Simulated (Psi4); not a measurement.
# Property calculation of SiH₂

SiH₂, SMILES [SiH2], computed with PBE0/def2-TZVP, RKS (Psi4 1.11).

The geometry comes from this level: PBE0-D4/def2-TZVP.

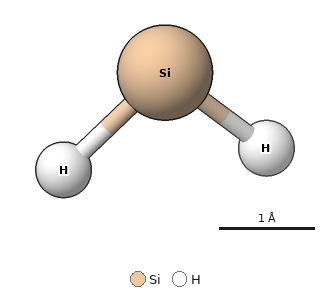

Fig. 1: The structure (ball-and-stick view, seen at a tilt). Bond lengths as drawn: H–Si 1.53 Å.

**Input (h2si.dat)**
```
memory 1600 mb

molecule mol {
  0 1
  Si    -0.491200     0.468600    -0.213600
  H      0.840300     0.578600     0.522500
  H     -0.349100    -1.047200    -0.308900
  units angstrom
  symmetry c1
}

set {
  basis                def2-TZVP
  puream               true
  scf_type             pk
  dft_radial_points    99
  dft_spherical_points 590
}

e_tot, wfn = energy('pbe0', return_wfn=True)
oeprop(wfn, 'DIPOLE', 'QUADRUPOLE', 'MULLIKEN_CHARGES', 'LOWDIN_CHARGES', title='PBE0')
```

Run as:
```bash
psi4 h2si.dat h2si.out -n 1
```

**The program's output**
```
Psi4 1.11 release

   => Loading Basis Set <=

    Name: DEF2-TZVP
    Role: ORBITAL
    Keyword: BASIS

         ---------------------------------------------------------
                                   SCF
                              RKS Reference
                        1 Threads,   1525 MiB Core
         ---------------------------------------------------------

  ==> Geometry <==

    Molecular point group: c1
    Full point group: Cs

    Geometry (in Angstrom), charge = 0, multiplicity = 1:

       Center              X                  Y                   Z               Mass
    ------------   -----------------  -----------------  -----------------  -----------------
         SI          -0.053788723294     0.047473989026    -0.000000000000    27.976926534650
         H            1.467596978103     0.158022655166     0.000000000000     1.007825032230
         H            0.025562163477    -1.475886630383    -0.000000000000     1.007825032230

  Running in c1 symmetry.

  Rotational constants: A =      7.86762  B =      7.04414  C =      3.71657 [cm^-1]
  Rotational constants: A = 235865.19038  B = 211177.93898  C = 111419.95372 [MHz]
  Nuclear repulsion =    9.956246036569164

  Charge       = 0
  Multiplicity = 1
  Electrons    = 16
  Nalpha       = 8
  Nbeta        = 8

  ==> Algorithm <==

  SCF Algorithm Type is PK.
  DIIS enabled.
  MOM disabled.
  Fractional occupation disabled.
  Guess Type is SAD.
  Energy threshold   = 1.00e-06
  Density threshold  = 1.00e-06
  Integral threshold = 1.00e-12

  ==> Primary Basis <==

  Basis Set: DEF2-TZVP
    Blend: DEF2-TZVP
    Number of shells: 21
    Number of basis functions: 49
    Number of Cartesian functions: 54
    Spherical Harmonics?: true
    Max angular momentum: 3

  ==> DFT Potential <==

   => LibXC <=

    Version 7.1.2

   => Composite Functional: PBE0 <=

    PBE0 Hyb-GGA Exchange-Correlation Functional

    Deriv               =              1
    GGA                 =           TRUE
    Meta                =          FALSE

    Exchange Hybrid     =           TRUE
    MP2 Hybrid          =          FALSE

   => Exchange Functionals <=

    0.7500   Perdew, Burke & Ernzerhof

   => Exact (HF) Exchange <=

    0.2500               HF

   => Correlation Functionals <=

    1.0000   Perdew, Burke & Ernzerhof

   => LibXC Density Thresholds  <==

    XC_HYB_GGA_XC_PBEH:  1.00E-15

   => Molecular Quadrature <=

    Radial Scheme          =       TREUTLER
    Pruning Scheme         =           NONE
    Nuclear Scheme         =       TREUTLER

    Blocking Scheme        =         OCTREE
    BS radius alpha        =              1
    Pruning alpha          =              1
    Radial Points          =             99
    Spherical Points       =            590
    Total Points           =         168273
    Total Blocks           =           1306
    Max Points             =            256
    Max Functions          =             49
    Weights Tolerance      =       1.00E-15

  ==> Integral Setup <==

  Using in-core PK algorithm.
   Calculation information:
      Number of atoms:                   3
      Number of AO shells:              21
      Number of primitives:             39
      Number of atomic orbitals:        54
      Number of basis functions:        49

      Integral cutoff                 1.00e-12
      Number of threads:                 1

  Performing in-core PK
  Using 1501850 doubles for integral storage.
  We computed 26796 shell quartets total.
  Whereas there are 26796 unique shell quartets.

  ==> DiskJK: Disk-Based J/K Matrices <==

    J tasked:                  Yes
    K tasked:                  Yes
    wK tasked:                  No
    Memory [MiB]:              921
    Schwarz Cutoff:          1E-12

  Cached 100.0% of DFT collocation blocks in 0.218 [GiB].

  Minimum eigenvalue in the overlap matrix is 1.2824573378E-02.
  Reciprocal condition number of the overlap matrix is 2.9233766883E-03.
    Using symmetric orthogonalization.

  ==> Pre-Iterations <==

  SCF Guess: Superposition of Atomic Densities via on-the-fly atomic UHF (no occupation information).

   -------------------------
    Irrep   Nso     Nmo
   -------------------------
     A         49      49
   -------------------------
    Total      49      49
   -------------------------

  ==> Iterations <==

                        Total Energy        Delta E     RMS |[F,P]|

   @RKS iter SAD:  -290.09222344703193   -2.90092e+02   0.00000e+00
   @RKS iter   1:  -290.46346208100226   -3.71239e-01   5.41844e-03 DIIS/ADIIS
   @RKS iter   2:  -290.48151264608481   -1.80506e-02   2.87287e-03 DIIS/ADIIS
   @RKS iter   3:  -290.48608263307301   -4.56999e-03   1.25378e-04 DIIS/ADIIS
   @RKS iter   4:  -290.48609900629322   -1.63732e-05   3.19294e-05 DIIS
   @RKS iter   5:  -290.48610101463350   -2.00834e-06   3.27758e-06 DIIS
   @RKS iter   6:  -290.48610104274189   -2.81084e-08   4.94260e-07 DIIS
  Energy and wave function converged.

  ==> Post-Iterations <==

   Electrons on quadrature grid:
      Ntotal   =   16.0000001202 ; deviation = 1.202e-07

    Orbital Energies [Eh]
    ---------------------

    Doubly Occupied:

       1A    -66.272023     2A     -5.348777     3A     -3.688128
       4A     -3.679265     5A     -3.676677     6A     -0.521553
       7A     -0.338374     8A     -0.252510

    Virtual:

       9A     -0.113954    10A      0.030536    11A      0.068406
      12A      0.165558    13A      0.179174    14A      0.200352
      15A      0.202767    16A      0.206355    17A      0.210093
      18A      0.213369    19A      0.312515    20A      0.397837
      21A      0.452302    22A      0.516277    23A      0.935011
      24A      0.954077    25A      0.960299    26A      0.960663
      27A      0.960761    28A      0.969481    29A      0.984586
      30A      0.993842    31A      1.005934    32A      1.012928
      33A      1.140978    34A      1.156215    35A      1.230698
      36A      1.310457    37A      1.382419    38A      1.737994
      39A      1.855030    40A      1.900294    41A      2.013410
      42A      2.216274    43A      2.337485    44A      2.646764
      45A      2.694428    46A      6.022058    47A      6.112488
      48A      6.116389    49A      9.799554

    Final Occupation by Irrep:
              A
    DOCC [     8 ]
    NA   [     8 ]
    NB   [     8 ]

  @RKS Final Energy:  -290.48610104274189

   => Energetics <=

    Nuclear Repulsion Energy =              9.9562460365691638
    One-Electron Energy =                -421.8517677589352388
    Two-Electron Energy =                 137.6084155088036027
    DFT Exchange-Correlation Energy =     -16.1989948291794228
    Empirical Dispersion Energy =           0.0000000000000000
    VV10 Nonlocal Energy =                  0.0000000000000000
    Total Energy =                       -290.4861010427418933

Computation Completed

Properties will be evaluated at   0.000000,   0.000000,   0.000000 [a0]

Properties computed using the SCF density matrix

 Multipole Moments:

 ------------------------------------------------------------------------------------
     Multipole            Electronic (a.u.)      Nuclear  (a.u.)        Total (a.u.)
 ------------------------------------------------------------------------------------

 L = 1.  Multiply by 2.5417464519 to convert [e a0] to [Debye]
 Dipole X            :         -1.3475983            1.3986185            0.0510202
 Dipole Y            :          1.1894188           -1.2344223           -0.0450035
 Dipole Z            :         -0.0000000            0.0000000           -0.0000000
 Magnitude           :                                                    0.0680321

 ------------------------------------------------------------------------------------

	total time  =          2 seconds =       0.03 minutes

Properties will be evaluated at   0.000000,   0.000000,   0.000000 [a0]

Properties computed using the PBE0 density matrix

 Multipole Moments:

 ------------------------------------------------------------------------------------
     Multipole            Electronic (a.u.)      Nuclear  (a.u.)        Total (a.u.)
 ------------------------------------------------------------------------------------

 L = 1.  Multiply by 2.5417464519 to convert [e a0] to [Debye]
 Dipole X            :         -1.3475983            1.3986185            0.0510202
 Dipole Y            :          1.1894188           -1.2344223           -0.0450035
 Dipole Z            :         -0.0000000            0.0000000           -0.0000000
 Magnitude           :                                                    0.0680321

 L = 2.  Multiply by 1.3450342976 to convert [e a0^2] to [Debye ang]
 Quadrupole XX       :        -20.6068194            7.8384855          -12.7683339
 Quadrupole XY       :          0.1465708            0.5657881            0.7123589
 Quadrupole XZ       :         -0.0000000            0.0000000           -0.0000000
 Quadrupole YY       :        -20.5704555            7.9804922          -12.5899633
 Quadrupole YZ       :          0.0000000            0.0000000            0.0000000
 Quadrupole ZZ       :         -9.1676947            0.0000000           -9.1676947
 Traceless XX        :         -3.8251628            2.5654929           -1.2596699
 Traceless YY        :         -3.7887990            2.7074996           -1.0812993
 Traceless ZZ        :          7.6139618           -5.2729926            2.3409693

 ------------------------------------------------------------------------------------
  Mulliken Charges: (a.u.)
   Center  Symbol    Alpha    Beta     Spin     Total
       1    SI     6.98623  6.98623  0.00000  0.02755
       2     H     0.50689  0.50689  0.00000 -0.01377
       3     H     0.50689  0.50689  0.00000 -0.01377

   Total alpha =  8.00000, Total beta =  8.00000, Total charge =  0.00000

  Lowdin Charges: (a.u.)
   Center  Symbol    Alpha    Beta     Spin     Total
       1    SI     6.93918  6.93918  0.00000  0.12164
       2     H     0.53041  0.53041  0.00000 -0.06082
       3     H     0.53041  0.53041  0.00000 -0.06082

  Total alpha =  8.00000, Total beta =  8.00000, Total charge =  0.00000

    Psi4 run time: 0:00:01.87
```

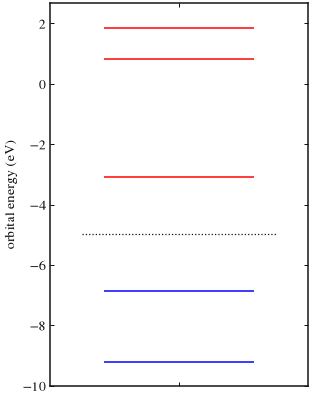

Fig. 2: Orbital energies near the frontier; the dotted line parts filled from empty levels, and levels within 0.02 eV of each other stand side by side. Highest filled −6.87 eV, lowest empty −3.10 eV, 3.77 eV apart.

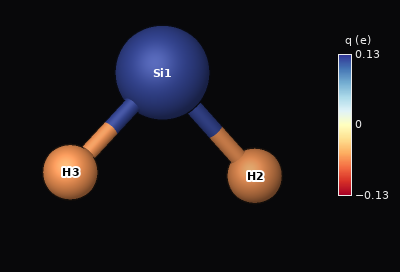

Fig. 3: Löwdin charges, as the colour of each atom (ball-and-stick view, seen at a tilt; atoms are numbered from 1 in the order of the input). By element: Si +0.12 and H −0.06 e.

**Key numbers**

| quantity | value |
| --- | --- |
| outcome | converged |
| total energy | −290.486101 hartree |
| basis functions | 49 |
| HOMO | −6.87 eV |
| LUMO | −3.10 eV |
| dipole moment | 0.17 D |
| hardware | 1 thread of AMD EPYC (Zen 5), 16 GiB of memory available, shared host |
| wall time | 2.7 s |
| peak memory | 0.45 GiB |
